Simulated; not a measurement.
# RbH (model cell, started as wurtzite): from the cell to its phonons

Aim: the phonons of RbH (model cell, started as wurtzite) at a cell relaxed beforehand at this level. After the zone centre comes a 2×2×2 q mesh on a 6×6×4 k mesh.

Program: an electronic-structure code. Level of theory: DFT PBEsol, scalar-relativistic, plane waves, PAW. Results are calculated unless marked as measured.

The structure was built from a prototype and need not be the compound's stable phase.

### Step 1. Set-up

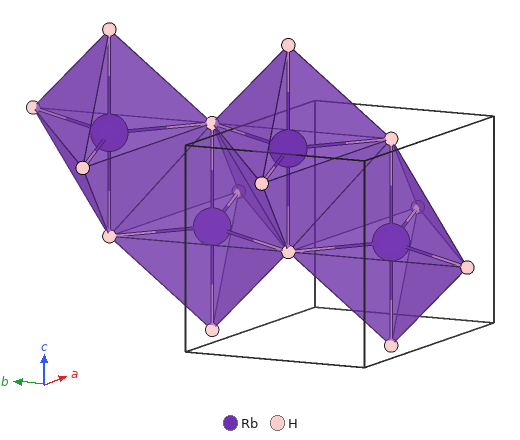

The starting structure, seen from a free direction (rubidium purple, hydrogen pink). 1×2×1 cells are drawn. Some periodic images of atoms are drawn too.

### Step 2. Linear response at the zone centre

The cell comes from relaxations at this level that are not shown. The zone centre comes first: it holds the modes that light can see, as far as symmetry allows. The response to a homogeneous field gives the Born charges and the dielectric tensor, and its change with displacement the Raman tensors.

input.yaml

```yaml
crystal:
  lattice:
    - [4.9545800131, 0.0, 0.0]
    - [-2.4772900065, 4.2907921565, 0.0]
    - [0.0, 0.0, 5.8899644473]
  atoms:
    - { symbol: Rb, position: [0.3333333333, 0.6666666667, -0.0625] }
    - { symbol: Rb, position: [0.6666666667, 0.3333333333, 0.4375] }
    - { symbol: H, position: [0.3333333333, 0.6666666667, 0.4375] }
    - { symbol: H, position: [0.6666666667, 0.3333333333, 0.9375] }
kpoints:
  mp_grid: { grid: [6, 6, 4] }
hamiltonian:
  xc: pbesol
scf:
  occupations: { method: fixed }
output:
  eigenvalues: true
phonons:
  method: dfpt
  dielectric: true
  rigid_motions: translations
  raman: true
```

The run is started by

```sh
> dft run input.yaml --threads 4 --pin off --max-ram 7168MiB --backend cpu --events-out ev --progress --plain --runs-dir out
```

Numbers of over 12 decimals in the logs are rounded to 6 here.

Output:

```text
Engine: dft, x86_64-unknown-linux-gnu
Pseudopotentials: kind: paw
Pseudopotential: Rb, paw, valence charge 9, recommended cutoff 420 eV (normal), Rb.paw
Pseudopotential: H, paw, valence charge 1, recommended cutoff 420 eV (normal), H.paw
Functional definition: PBEsol
  exchange = pbesol_x
  correlation = pbesol_c
Crystal: 4 atoms, lattice volume = 125.215 Å³
Basis set: ecut = 420 eV, 2449 PW (Γ), exchange–correlation on 72×72×80 points (8 copies of the dense FFT grid, shifted against one another)
Bands: 14, of which v1, the nominal top of the filled ones, is band 10 counted from 1 (9 counted from 0)
Symmetry: 24 space group operations
k-points: 47 of 144 (irreducible under 2 space group operations, time reversal used)
Non-local potential: Rb, projectors of the file, l = 0: 3, l = 1: 2, l = 2: 2
Non-local potential: H, projectors of the file, l = 0: 2, l = 1: 1
PAW form: soft (Blöchl's): semilocal exchange-correlation on the pseudo side does not see the compensation charge
PAW frozen core: Rb, regenerated for the run's functional, and the local potential with it (the file was generated under x = pbe(κ = 0.804, μ = 0.219515), c = pbe(β = 0.066725))
PAW one-centre angular grid: Rb, 110 points (default); XC on 64 Gauss nodes
PAW one-centre angular grid: H, 110 points (default); XC on 64 Gauss nodes
Initial density: superposition of atomic densities (neutral atoms: chi_scale 0, normalization atom), corrected by the library's trained network
Initial wavefunctions: pseudopotential atomic-orbital guess
Functional: x = pbesol(κ = 0.804, μ = 0.123457), c = pbesol(β = 0.046)
SCF iter   1: F=—  HF=-6465.804995 eV  |F-HF|=—  |Δ(HF+E_count)|=         —  Δρ=3.81e-3  dr2=1.70e-2  ethr=1.77e-3  ⟨swp⟩=5.7  Hψ=3362  notcnv=0  defer=86
preconditioner: auto → Resta (q_TF=auto, 2.010 Å⁻¹)  ε∞=2.1  [insulator: Δε(μ)=2.977 eV  Ē_g=12.447 eV  n_scr=20 (ndim 8)  ℏωp=13.3 eV  f_vac=0.157  ε∞_Penn≈2.1]
SCF iter   2: F=—  HF=-6465.801823 eV  |F-HF|=—  |Δ(HF+E_count)|=   3.17e-3  Δρ=1.20e-3  dr2=1.69e-3  ethr=8.49e-5  ⟨swp⟩=2.1  Hψ=1210  notcnv=0  defer=93
SCF iter   3: F=—  HF=-6465.802275 eV  |F-HF|=—  |Δ(HF+E_count)|=   4.53e-4  Δρ=2.00e-4  dr2=8.88e-5  ethr=8.47e-6  ⟨swp⟩=3.0  Hψ=937  notcnv=0  defer=93
SCF iter   4: F=—  HF=-6465.802596 eV  |F-HF|=—  |Δ(HF+E_count)|=   3.21e-4  Δρ=5.62e-5  dr2=8.41e-6  ethr=4.44e-7  ⟨swp⟩=3.0  Hψ=1220  notcnv=0  defer=93
SCF iter   5: F=—  HF=-6465.802609 eV  |F-HF|=—  |Δ(HF+E_count)|=   1.29e-5  Δρ=1.12e-5  dr2=1.91e-7  ethr=4.21e-8  ⟨swp⟩=2.1  Hψ=1118  notcnv=0  defer=80
SCF iter   6: F=—  HF=-6465.802610 eV  |F-HF|=—  |Δ(HF+E_count)|=   1.01e-6  Δρ=4.79e-6  dr2=6.34e-8  ethr=9.57e-10  ⟨swp⟩=2.2  Hψ=1046  notcnv=0  defer=18
SCF iter   7: F=—  HF=-6465.802610 eV  |F-HF|=—  |Δ(HF+E_count)|=   1.05e-7  Δρ=4.81e-7  dr2=5.85e-10  ethr=3.17e-10  ⟨swp⟩=2.2  Hψ=1011  notcnv=0  defer=19
SCF iter   8: F=-6465.802610 eV  HF=-6465.802610 eV  |F-HF|=2.00e-11  |Δ(HF+E_count)|=   1.73e-9  Δρ=7.10e-8  dr2=2.94e-12  ethr=1.00e-12  ⟨swp⟩=11.0  Hψ=5142  notcnv=0
SCF 1 converged in 8 iterations: F = -6465.802610 eV  dr2 = 2.94e-12
  greatest PAW one-centre occupation: 0.974 electrons in one spin orbital (limit 2), on the Rb atom at site 1 (counted from 0), in its partial waves of l = 0
DFPT response loops at Γ: preconditioner auto → none (the input reference at scf.mixing.eps_inf says where Resta's filter doesn't serve); β = 0.50; Broyden in place of MSR1
── the response to a field inside a basis, on 8×8×6 k-points: an SCF that follows is theirs, and a resumed run solves both again ──
Bands: 11, of which v1, the nominal top of the filled ones, is band 10 counted from 1 (9 counted from 0)
k-points: 60 of 384 (irreducible under 8 space group operations)
Initial density: handed on by an earlier stage of this run
Initial wavefunctions: pseudopotential atomic-orbital guess (no wavefunctions were taken with the density)
Eigensolver: Dense (60 Hₖ)
SCF iter   1: F=—  HF=-6465.801667 eV  |F-HF|=—  |Δ(HF+E_count)|=         —  Δρ=1.35e-4  dr2=4.44e-6  ethr=1.00e-1
preconditioner: auto → Resta (q_TF=auto, 2.010 Å⁻¹)  ε∞=2.4  [insulator: Δε(μ)=3.202 eV  Ē_g=11.242 eV  n_scr=20 (ndim 8)  ℏωp=13.3 eV  f_vac=0.163  ε∞_Penn≈2.4]
SCF iter   2: F=—  HF=-6465.801671 eV  |F-HF|=—  |Δ(HF+E_count)|=   4.55e-6  Δρ=6.88e-5  dr2=1.11e-6  ethr=2.22e-8
SCF iter   3: F=—  HF=-6465.801673 eV  |F-HF|=—  |Δ(HF+E_count)|=   1.90e-6  Δρ=4.59e-6  dr2=9.32e-9  ethr=5.56e-9
SCF iter   4: F=—  HF=-6465.801673 eV  |F-HF|=—  |Δ(HF+E_count)|=   9.53e-9  Δρ=3.37e-7  dr2=1.23e-10  ethr=4.66e-11
SCF iter   5: F=-6465.801673 eV  HF=-6465.801673 eV  |F-HF|=2.27e-11  |Δ(HF+E_count)|=  2.37e-10  Δρ=7.67e-8  dr2=1.00e-11  ethr=1.00e-12
SCF 1 converged in 5 iterations: F = -6465.801673 eV  dr2 = 1.00e-11
DFPT response loops at Γ: mixed as the last ones told, above
DFPT response loops at Γ: mixed as the last ones told, above
SCF converged after 8 iterations
Free energy (F): -6465.802610 eV
Harris-Foulkes:  -6465.802610 eV  (|F-HF|=2.00e-11)
Internal energy: -6465.802610 eV  (E = F + TS)
E sigma→0 (E₀):  -6465.802610 eV
Fermi energy:    1.378819 eV
--- Per-component energies (eV) ---
  E_band       = -199.906166
  E_kinetic    = 410.857467
  E_local      = -1266.944569  (includes V_loc(G=0)·N_el)
  E_nonlocal   = 352.062671
  E_hartree    = 338.116592
  E_xc         = -275.739059
  E_vxc        = -294.930105  (∫ρ·V_xc dr)
  E_paw        = -5139.252314  (= ΣΔE_a)
  E_vpaw       = -77.182719  (= ΣTr[D̂ρ^β])
  E_aug_tail   = -0.002093  (compensation charges beyond the density's cutoff)
  E_ewald      = -885.148646
  E_core_change = 0.247341  (= ΣΔE_core)
  E_smearing   = -0.000000  (= −TS)
  E_closure    = 0.000000  (closes the sum)
  Σ components = -6465.802610   (vs F -6465.802610, Δ=0.00e0)
--- Band table (eV; the first three rows and the last of 47) ---
  k-point 0: bands = [... 6 lower, -8.6344, -8.5130, -0.2673, 0.8351, 6.4102, 6.9527, 6.9527, 7.0089]
  k-point 1: bands = [... 6 lower, -8.6574, -8.6000, 0.0375, 0.8701, 6.3791, 6.4362, 6.7411, 6.7411]
  k-point 2: bands = [... 6 lower, -8.7131, -8.7131, 0.6319, 0.6319, 6.1337, 6.1337, 6.7846, 6.7846]
  k-point 46: bands = [... 6 lower, -8.6680, -8.5801, 0.9347, 1.2139, 4.7189, 5.4697, 6.6986, 6.8047]
--- Phonons (Γ-DFPT): 4 representative perturbations + reference, on 47 of 144 k-points (Σ response iterations 12) ---
  k mesh reduced under 2 symmetry operations, with k and −k counted as one. Each operation leaves every solved perturbation unchanged. A smaller set is not considered because the run solves the response to a homogeneous field
  ASR residual: 8.159e-5 → 0.000e0 eV/Å²; symmetrization residual: 3.404e-7 eV/Å²
  ASR residual per site (eV/Å²): 8.16e-5 8.16e-5 1.01e-5 1.01e-5
  Γ frequencies (cm⁻¹): 0.00 0.00 0.00 54.74 54.74 86.35 440.18 513.37 513.37 524.40 524.40 567.75
  ε∞ (high-frequency dielectric tensor):
        2.501402     0.000000    -0.000000
        0.000000     2.501402     0.000000
       -0.000000     0.000000     2.609924
  ε⁰ (static dielectric tensor: ions relaxed, cell fixed):
        5.029597     0.000000    -0.000000
        0.000000     5.029597    -0.000000
       -0.000000    -0.000000     6.938045
  ε⁰ − ε∞ (ionic part):
        2.528194     0.000000    -0.000000
        0.000000     2.528194    -0.000000
       -0.000000    -0.000000     4.328121
  softest optical mode at Γ: 54.74 cm⁻¹; the repairs (sum rule, projections) moved no ω² at Γ by more than (1.95 cm⁻¹)²
  Born effective charges Z* (e; rows j = field, columns β = displacement):
    site 0:
         0.91902    0.00000   -0.00000
         0.00000    0.91902   -0.00000
        -0.00000   -0.00000    1.03103
    site 1:
         0.91902    0.00000   -0.00000
         0.00000    0.91902   -0.00000
        -0.00000   -0.00000    1.03103
    site 2:
        -0.91902   -0.00000    0.00000
        -0.00000   -0.91902    0.00000
         0.00000    0.00000   -1.03103
    site 3:
        -0.91902   -0.00000    0.00000
        -0.00000   -0.91902    0.00000
         0.00000    0.00000   -1.03103
  Z* charge neutrality: 2.033e-3 e pre-enforcement
  solved inside a basis spanned on kpoints, on 8×8×6 k-points: ε∞ is read to err by 5.3e-3, Z* by 1.0e-2 e (field_mesh: kpoints solves on kpoints); Z* is corrected for what the basis lacks
  Raman tensors (in the event stream and the table raman_tensors.tsv): an entry may err by 5.9e-3 Å², one of the second-order susceptibility by 5.6e-20 pm/V (basis, points and sum rule); their sum over the sites missed zero by 8.882e-16 Å² ahead of its enforcement
  optical modes at Γ without the LO–TO term, one row a degenerate level:
      ω (cm⁻¹)  modes    IR ((D/Å)²/amu)  static Raman (Å⁴/amu)  depolarisation
         54.74      2             0.0000                 0.3493           0.750
         86.35      1             0.0000                 0.0000               —
        440.18      1            49.2339                 0.0000               —
        513.37      2            78.2356                 0.0000               —
        524.40      2             0.0000                59.8480           0.750
        567.75      1             0.0000                 0.0000               —
  optical modes at Γ + LO–TO along q̂ = [1.0000, 0.0000, 0.0000]:
      ω (cm⁻¹)  modes    IR ((D/Å)²/amu)  static Raman (Å⁴/amu)  depolarisation
         54.74      2             0.0000                 0.3493           0.750
         86.35      1             0.0000                 0.0000               —
        440.18      1            49.2339                 0.0000               —
        513.37      1            39.1178                 0.0000               —
        524.40      2             0.0000                59.8480           0.750
        567.75      1             0.0000                 0.0000               —
        727.96      1            39.1178                 0.0000               —
  optical modes at Γ + LO–TO along q̂ = [0.0000, 1.0000, 0.0000]:
      ω (cm⁻¹)  modes    IR ((D/Å)²/amu)  static Raman (Å⁴/amu)  depolarisation
         54.74      2             0.0000                 0.3493           0.750
         86.35      1             0.0000                 0.0000               —
        440.18      1            49.2339                 0.0000               —
        513.37      1            39.1178                 0.0000               —
        524.40      2             0.0000                59.8480           0.750
        567.75      1             0.0000                 0.0000               —
        727.96      1            39.1178                 0.0000               —
  optical modes at Γ + LO–TO along q̂ = [0.0000, 0.0000, 1.0000]:
      ω (cm⁻¹)  modes    IR ((D/Å)²/amu)  static Raman (Å⁴/amu)  depolarisation
         54.74      2             0.0000                 0.3493           0.750
         86.35      1             0.0000                 0.0000               —
        513.37      2            78.2356                 0.0000               —
        524.40      2             0.0000                59.8480           0.750
        567.75      1             0.0000                 0.0000               —
        717.69      1            49.2339                 0.0000               —
```

Wall time 64 s (4 threads of Intel Xeon Platinum 8488C (Sapphire Rapids), shared host); peak memory 1.1 GiB.

In the SCF lines HF is the Harris–Foulkes energy and dr2 the Hartree energy of the density residual, in eV; the loop may stop once dr2 is under the threshold and the program's other checks hold. Hψ counts applications of the Hamiltonian.

This step gave:

- gap on the k-mesh: 3.152 eV
- volume per atom: 31.30 Å³
- sum-rule residual before enforcement: 8.16e-5 eV/Å²
- miss of the charge sum rule: 0.002033 e
- estimated error of the dielectric tensor: 0.005291
- estimated error of the Born charges: 0.01031 e
- point group: 6/mmm
- highest optical mode at the zone centre (no LO-TO term): 567.8 cm⁻¹
- lowest optical zone-centre mode: 54.74 cm⁻¹
- mean high-frequency dielectric constant: 2.538
- largest Born charge (third of the trace): 0.9563 e
- mean static dielectric constant: 5.666
- top of the zone-centre spectrum with the field: 728.0 cm⁻¹

Without the LO-TO term. Patterns of degenerate modes are one choice out of their space. The modes at Γ (shares of kinetic energy by element, %):

| mode | frequency (cm⁻¹) | symmetry | Rb % | H % |
| --- | --- | --- | --- | --- |
| 1 | 0.0 | acoustic | 99 | 1 |
| 2 | 0.0 | acoustic | 99 | 1 |
| 3 | 0.0 | acoustic | 99 | 1 |
| 4 | 54.7 | E2g | 99 | 1 |
| 5 | 54.7 | E2g | 99 | 1 |
| 6 | 86.3 | B1g | 100 | 0 |
| 7 | 440.2 | A2u | 1 | 99 |
| 8 | 513.4 | E1u | 1 | 99 |
| 9 | 513.4 | E1u | 1 | 99 |
| 10 | 524.4 | E2g | 1 | 99 |
| 11 | 524.4 | E2g | 1 | 99 |
| 12 | 567.8 | B1g | 0 | 100 |

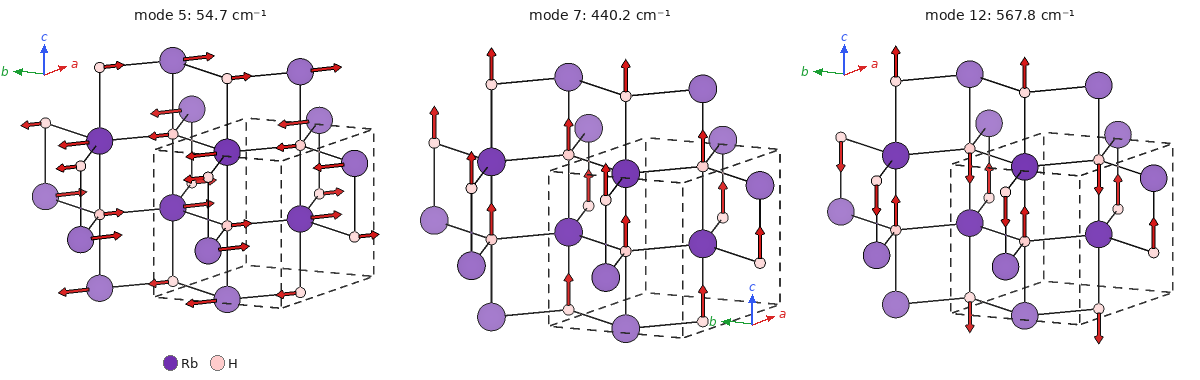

Displacement patterns of modes 5, 7 and 12 at Γ; arrows are exaggerated. 1×2×1 cells are drawn. Some periodic images of atoms are drawn too.

Optical modes at the zone centre, without and with the macroscopic field of the longitudinal modes; each column is sorted by frequency, so a row need not hold one and the same mode. Modes with and without the field, by row:

| rank among optical modes | no field (cm⁻¹) | q along (1, 0, 0) (cm⁻¹) | q along (0, 0, 1) (cm⁻¹) |
| --- | --- | --- | --- |
| 1 | 54.7 | 54.7 | 54.7 |
| 2 | 54.7 | 54.7 | 54.7 |
| 3 | 86.3 | 86.3 | 86.3 |
| 4 | 440.2 | 440.2 | 513.4 |
| 5 | 513.4 | 513.4 | 513.4 |
| 6 | 513.4 | 524.4 | 524.4 |
| 7 | 524.4 | 524.4 | 524.4 |
| 8 | 524.4 | 567.8 | 567.8 |
| 9 | 567.8 | 728 | 717.7 |

Born charge (rows field, columns displacement) (e), principal values of the symmetric part by kind of site:

| atom | atoms with these values | low | middle | high | mean |
| --- | --- | --- | --- | --- | --- |
| Rb1 | 2 | 0.92 | 0.92 | 1.03 | 0.96 |
| H3 | 2 | -1.03 | -0.92 | -0.92 | -0.96 |

In full for Rb1:

```
0.92 0.00 0.00
0.00 0.92 0.00
0.00 0.00 1.03
```

High-frequency dielectric tensor:

```
2.50 0.00 0.00
0.00 2.50 0.00
0.00 0.00 2.61
```

Static dielectric tensor (ions relaxed, fixed cell):

```
5.03 0.00 0.00
0.00 5.03 0.00
0.00 0.00 6.94
```

Transverse modes. Lines of the infrared spectrum (strongest = 100):

| position (cm⁻¹) | label | relative intensity |
| --- | --- | --- |
| 55 | E2g | 0.0 |
| 86 | B1g | 0.0 |
| 440 | A2u | 63 |
| 513 | E1u | 100 |
| 524 | E2g | 0.0 |
| 568 | B1g | 0.0 |

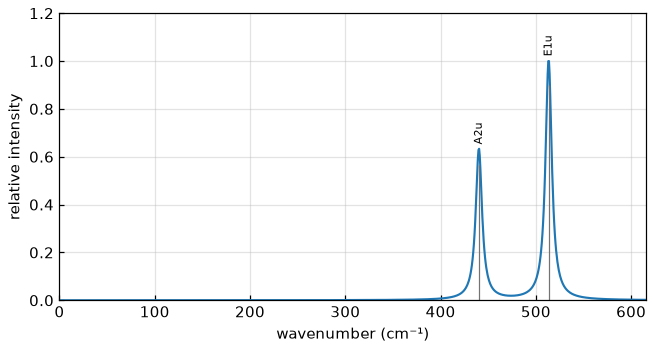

The infrared spectrum, broadened with Lorentzians of width 8 cm⁻¹; bars mark the lines.

Activity x (w_L - w)^4 (n + 1)/w, 532 nm, 300 K; modes without the macroscopic field alone. Raman lines, with heights relative to the strongest:

| position (cm⁻¹) | label | relative intensity |
| --- | --- | --- |
| 55 | E2g | 25 |
| 86 | B1g | 0.0 |
| 440 | A2u | 0.0 |
| 513 | E1u | 0.0 |
| 524 | E2g | 100 |
| 568 | B1g | 0.0 |

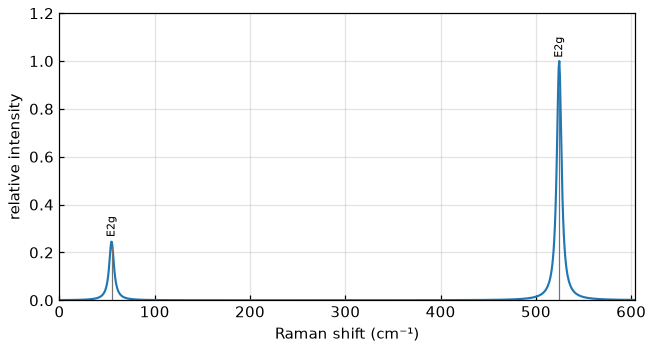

The Raman spectrum, broadened with Lorentzians of width 6 cm⁻¹; bars mark the lines.

Before it was imposed, the acoustic sum rule was missed by 8.2e-5 eV/Å² and the charge sum rule by 0.0020 e. Small misses are needed for a sound result but don't prove that mesh and cutoff are converged. The lowest optical mode is real, 54.7 cm⁻¹.

(Continued in part 2 of 2.)

[Logs are printed without paths, hosts, clocks, repeated set-up lines and the standing remarks that a program may print on its own settings, such as how far it seeks lower states.]

[Hosts, paths, dates, database ids (printed as entryN), source tags and the programs' standing remarks are cut or masked in the printed files.]
